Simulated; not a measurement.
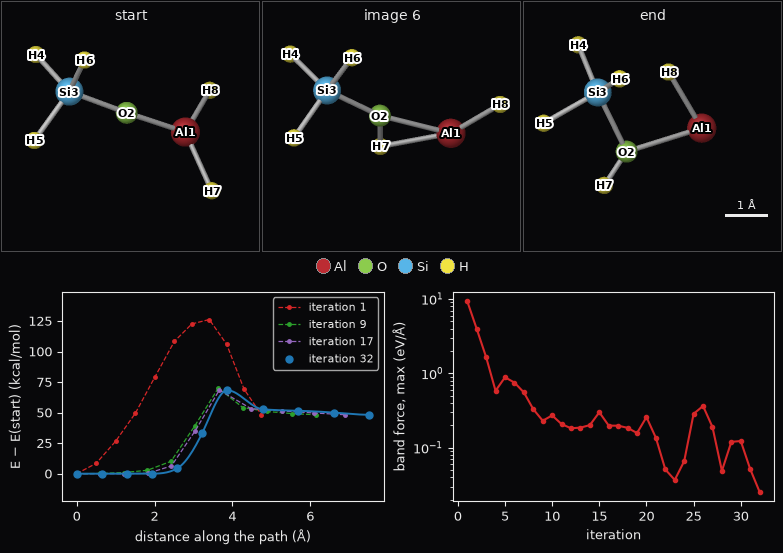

NEB run on AlSiH$_{5}$O. Images are numbered from 0 (start) to 10 (end). The plot follows the band through its iterations. The picture is a ball-and-stick view, seen at a tilt.

Level of theory: RKS BLYP-D4/def2-SVP. Settings: 9 movable images; climbing image; force threshold 0.05 eV/Å; iteration limit 60; starting path through a guess of the saddle point.

Judge this run.

The result is final at these settings. The band converged in 32 iterations. The largest component of the band force went from 9.3 to 0.026 eV/Å. The climbing image converged on the top of the path. Its vibrational analysis gives one imaginary mode (1340i cm⁻¹), as a transition state must have. The first iteration put the highest image at 126.2 kcal/mol. The energy climbs by 68.3 kcal/mol to image 6 and then falls by 20.0 kcal/mol, so the end point sits at +48.2 kcal/mol.

Cost: 8.8 min on 1 thread of Arm Neoverse V1, on a shared host, peak memory 0.15 GiB.
